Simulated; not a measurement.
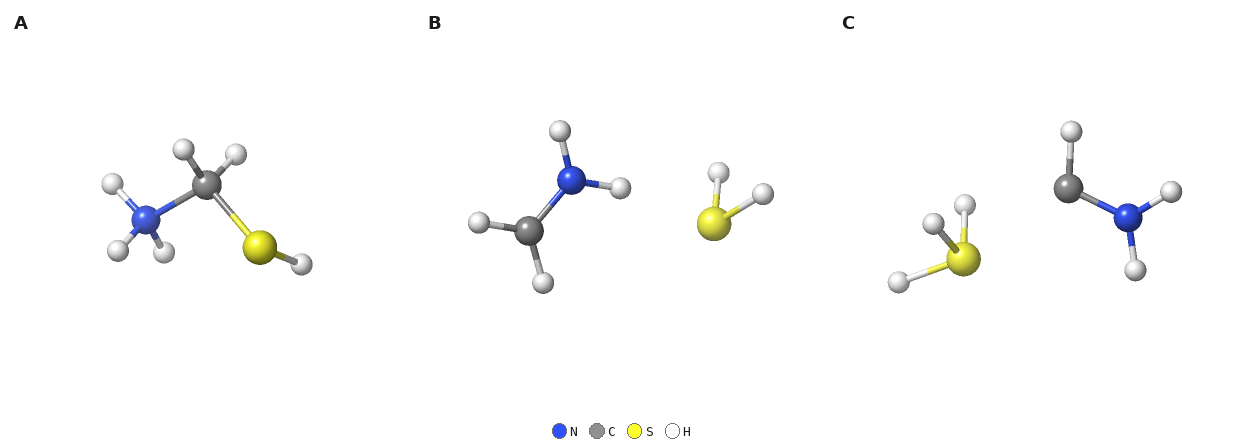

3 stationary structures of one formula. State: charge +1, singlet. Geometries: PBE0-D4/def2-TZVP. Electronic energies: RHF-CCSD(T) (frozen core)/def2-TZVPP, without zero-point energy. No frequency run is at hand to confirm each as a minimum. Each is one conformer, not always the lowest.

### Which is lowest in energy, and by how much?

A is lowest; B lies 41.4 kJ/mol above it, C lies 292.1 kJ/mol above it.

Run times: 3 timed runs behind this (CCSD(T)/def2-TZVPP; inputs of 9 atoms) took 66 to 69 s of wall time each, on 2 threads of Arm Neoverse N1. The hosts were shared, and the program was a development build.
